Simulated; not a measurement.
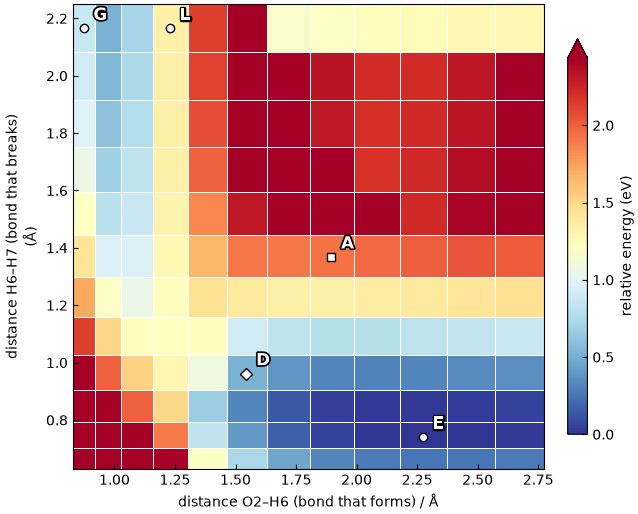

The reacting system CH5BF2O (fragments CH₃BF₂O + H₂ where the first distance is long, CH₅BF₂O where the second is long). First axis: distance O2–H6 (bond that forms). Second axis: distance H6–H7 (bond that breaks). Relaxed at each point: all other coordinates. The scan uses a 12 × 12 grid. Points are written as (first, second). Energies: eV, counted from the lowest grid point. Energies and slopes of some neighbouring points disagree (a jump in structure or state, or too coarse a mesh). The reference is spin-restricted, so regions where a bond is pulled apart into radicals lie too high. Theory: RKS SPW92 (LDA)/def2-SVP.

In the figure: one coloured cell a grid point, one colour for all values above the top of the scale, lettered points.

Is L the lowest point of the computed grid?

Answer. No. L lies 1.34 eV above the lowest grid point, which is at (2.274 Å, 0.741 Å).

Rank the lettered points by energy, lowest first.

Answer. E (0.00 eV), D (0.52 eV), G (0.86 eV), L (1.34 eV), A (1.93 eV).

The run behind this (10 atoms in its input) took 41 min of wall time on one thread of Arm Neoverse V1. Command: `dft run input.yaml --threads 1 --pin off --max-ram 2560MiB --backend cpu --events-out ev --progress --plain --runs-dir out`. The host was shared, and the program was a development build.
